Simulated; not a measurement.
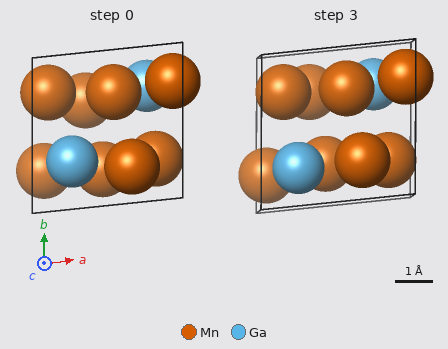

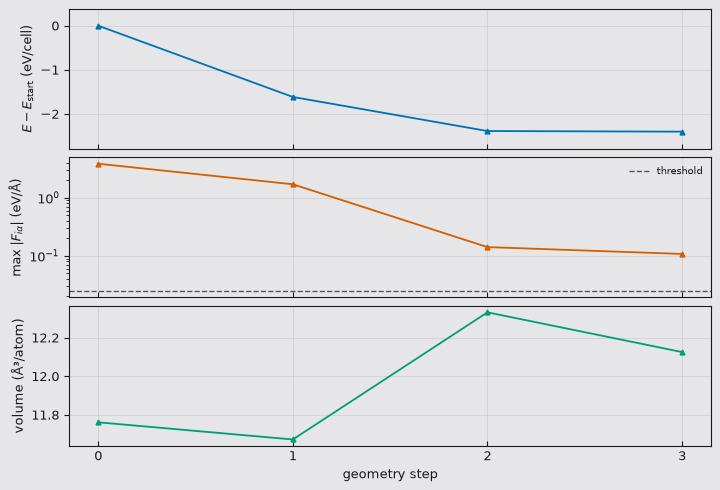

First and last geometry of a relaxation of solid Mn$_{4}$Ga (a generated structure, set up in P1) (coarse preliminary run), with the history of the run. Style: spheres-only. Shown: the cell of the calculation, along the c axis.

The calculation used DFT PBE, scalar-relativistic, plane waves, PAW. Settings: plane-wave cutoff 420 eV; k-point mesh 6 × 6 × 4; occupations gaussian; smearing width 0.2 eV; collinear spin; cell and atoms relaxed; force threshold 0.025 eV/Å; at most 60 steps.

Read the history and describe the run.

Answer. The run was cut off at its time limit before the relaxation converged, so the last structure is only a point on the way. The energy falls by 2.401 eV per cell of the calculation in 3 geometry steps. Largest force component: 3.8 eV/Å at the start, 0.11 eV/Å at the end. Pressure: 12.20 GPa at the start and 0.30 GPa at the end. The atom that moves furthest relative to the cell is a Ga atom (0.29 Å along [−1 −3 2]). By element the largest moves are Ga 0.29 Å, Mn 0.25 Å. Cell: a 4.303 → 4.431 Å (+3.0 %), b 4.434 → 4.450 Å (+0.3 %), c 6.696 → 6.828 Å (+2.0 %), α 73.8° → 71.9°, β 74.5° → 72.2°, γ 80.2° → 79.4°. Volume +3.1 %. Some distances before and after: Ga–Mn 3.081 → 2.565 Å, Ga–Mn 2.149 → 2.620 Å, Ga–Mn 2.232 → 2.570 Å, Mn–Mn 2.259 → 2.594 Å. New bonds form, among them: Ga–Mn (3.08 → 2.56 Å). Within 0.06 Å the space group is P1 at the start and I4/m at the end; at a tighter tolerance small leftover displacements or strains of the cell lower it. The run took 9 min on 4 threads of Arm Neoverse V2, on a shared host, peak memory 1.5 GiB.
